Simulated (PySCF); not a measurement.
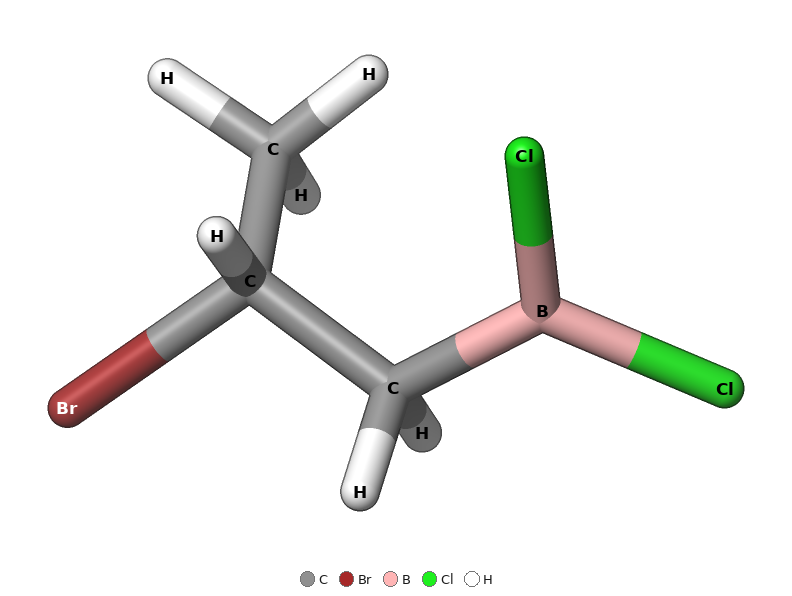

The geometry was computed by an optimisation with GFN2-xTB. No frequency run is at hand to confirm it as a minimum. Level of theory: CAM-B3LYP/def2-SVPD, gas phase (PySCF 2.14.0). Excitations: vertical, linear response.

Predict the main results.

The species is C₃H₆BBrCl₂ (`C[C@@H](Br)CB(Cl)Cl`).
- dipole moment: 1.25 D
- HOMO energy (Kohn–Sham orbital): −9.27 eV
- LUMO energy (Kohn–Sham orbital): −0.46 eV
- HOMO–LUMO gap: 8.81 eV
- mean static polarisability: 98.3 bohr³
- lowest vertical singlet excitation: 5.89 eV
- its oscillator strength: 0.001
- brightest of the 8 lowest singlets: 7.34 eV
- its oscillator strength: 0.14

The geometry is semi-empirical. Around B, Br such bond lengths and angles can be off by a tenth of an ångström or more and by several degrees, and values that hang on the shape move with them.

Cost: the TDDFT CAM-B3LYP/def2-SVPD run behind this (13 atoms in its input) took 94 s on one thread of Arm Neoverse N1, with a peak memory of 1.1 GiB. The host was shared with other jobs.
